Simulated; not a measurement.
# Calculations on BH2ClF2

## 1. Relaxation

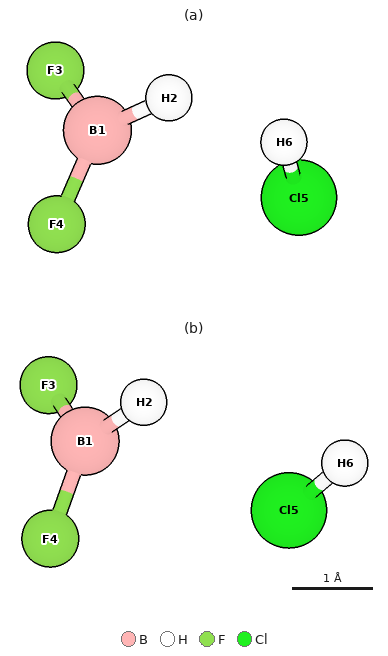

The structure of BH₂ClF₂ before (top) and after (bottom) a relaxation, at one scale.

A ball-and-stick model, seen at a tilt.

The run was meant to prepare an end point of a later path (reaction) calculation, from a guessed geometry; whether the relaxed structure still is that end point isn't judged here.

The calculation used RKS B3LYP-D4/def2-SVP.

The input:
```yaml
crystal:
  periodic: [false, false, false]
  atoms:
    - { symbol: B, position_ang: [-0.00659, 0.257742, -0.019506] }
    - { symbol: H, position_ang: [-0.008849, 0.381344, 1.170875] }
    - { symbol: F, position_ang: [1.126579, 0.251335, -0.684133] }
    - { symbol: F, position_ang: [-1.139555, 0.192925, -0.681644] }
    - { symbol: Cl, position_ang: [0.081728, -2.597306, 1.085479] }
    - { symbol: H, position_ang: [0.075587, -1.409739, 1.688629] }
basis:
  gaussian: { orbitals: def2-SVP }
hamiltonian:
  xc: b3lyp
  dispersion: d4
relax:
  f_tol: 0.03
  max_steps: 50
output:
  orbitals: {}
```

Launched with:
```bash
dft run input.yaml --threads 1 --pin off --max-ram 2048MiB --backend cpu --events-out ev --progress --plain --runs-dir out
```

Q: What changed between the two?

A: The largest move after the best rigid fit is that of H6, 0.80 Å. By element the largest moves are H 0.80 Å, B 0.17 Å, Cl 0.13 Å, F 0.09 Å. Among the contacts that change: Cl5–H6 1.332 → 1.291 Å, B1–H2 1.197 → 1.201 Å. After 10 accepted moves (13 points after the start) the energy has fallen by 10.3 kJ/mol. Largest force component: 1.1 eV/Å at the start, 0.019 eV/Å at the end. The line search rejected the trial steps at points 2, 8, 10 of the run, counted from 0. Cost: 17 s on 1 thread of Intel(R) Xeon(R) 6975P-C (Granite Rapids), with other jobs on the host, peak memory 0.15 GiB.

## 2. Relaxation

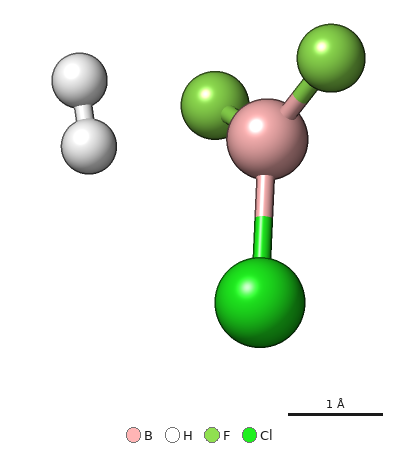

BH$_{2}$ClF$_{2}$, before the relaxation. A ball-and-stick model, seen at a tilt.

The run was meant to prepare an end point of a later path (reaction) calculation, from a guessed geometry; whether the relaxed structure still is that end point isn't judged here.

All numbers below come from an electronic-structure code, RKS B3LYP-D4/def2-SVP.

Input file:
```yaml
crystal:
  periodic: [false, false, false]
  atoms:
    - { symbol: B, position_ang: [0.022713, -0.545189, -0.341907] }
    - { symbol: H, position_ang: [0.004422, 0.247328, 1.918247] }
    - { symbol: F, position_ang: [1.141458, 0.100056, -0.556899] }
    - { symbol: F, position_ang: [-1.129458, 0.043581, -0.542374] }
    - { symbol: Cl, position_ang: [0.070479, -2.299874, 0.133653] }
    - { symbol: H, position_ang: [0.019287, -0.469601, 1.94898] }
basis:
  gaussian: { orbitals: def2-SVP }
hamiltonian:
  xc: b3lyp
  dispersion: d4
relax:
  f_tol: 0.03
  max_steps: 50
```

Run as
```bash
dft run input.yaml --threads 1 --pin off --max-ram 2048MiB --backend cpu --events-out ev --progress --plain --runs-dir out
```

> Where does the relaxation end?

The atom that moves furthest after the best rigid fit is H6 (0.42 Å). By element the largest moves are H 0.42 Å, Cl 0.34 Å, B 0.21 Å, F 0.13 Å. Some distances before and after: B1–Cl5 1.819 → 1.752 Å, H2–H6 0.718 → 0.760 Å, B1–F3 1.309 → 1.313 Å. Over 6 accepted moves (9 points after the start) the energy falls by 16.2 kJ/mol. The largest force component goes from 1.8 to 0.024 eV/Å. The line search rejected the trial steps at points 2, 3, 8 of the run, counted from 0.

Final geometry:

```xyz
6

B     0.0247   -0.6531   -0.5200
H    -0.0002    0.4272    2.2343
F     1.1384    0.0299   -0.6546
F    -1.1238   -0.0289   -0.6475
Cl    0.0705   -2.3740   -0.1954
H     0.0192   -0.3247    2.3428
```

After the run, drawn alike:

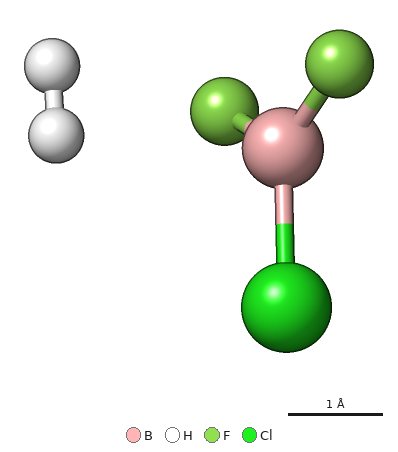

Limits of the set-up: the start holds two separate molecules, 2.3 Å apart at their closest, whose relative position is a soft coordinate.

## 3. Path

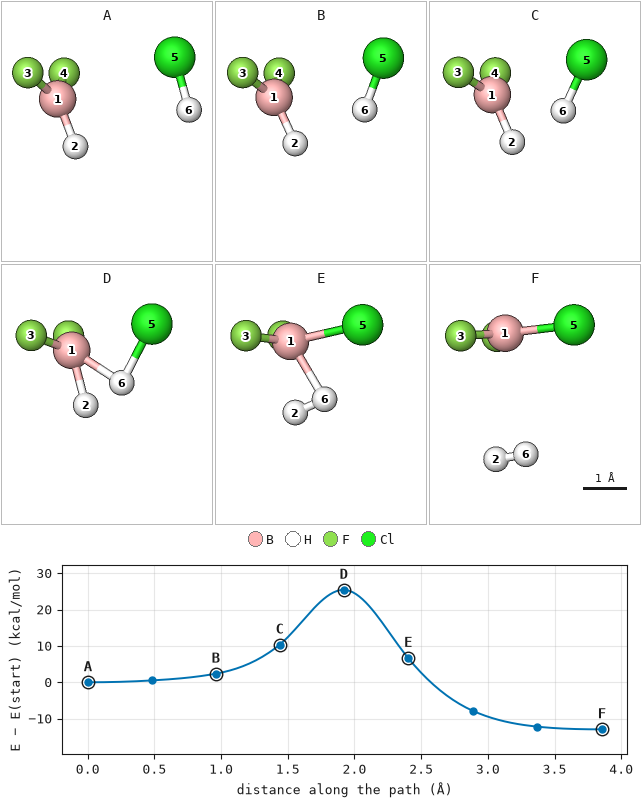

NEB run on BH$_{2}$ClF$_{2}$, made up at the start of BHF₂ and HCl. Images are numbered from 0 (start) to 8 (end). Frames A to F are images 0, 2, 3, 4, 5, 8. The picture is a ball-and-stick view, seen at a tilt.

All numbers below come from RKS B3LYP-D4/def2-SVP. Set-up: 7 movable images; climbing image; force threshold 0.03 eV/Å; iteration limit 60; starting path through a guess of the saddle point.

Q: Read off the barrier and say what moves.

A: Forward barrier 25.4 kcal/mol, backward barrier 38.4 kcal/mol, with image 4 at the top; the reaction energy is −13.0 kcal/mol. Breaking: B1–H2 (1.20 → 1.33 at the top → 2.96 Å), Cl5–H6 (1.29 → 1.57 at the top → 3.26 Å). Forming: B1–Cl5 (3.11 → 2.12 at the top → 1.75 Å), H2–H6 (3.01 → 1.05 at the top → 0.76 Å). The band converged in 29 iterations, with a climbing image at the top. At the top, the vibrational analysis gives one imaginary mode (1011i cm⁻¹), as a transition state must have.

Limits of the set-up: the start holds two separate molecules, 3.0 Å apart at their closest, whose relative position is a soft coordinate.
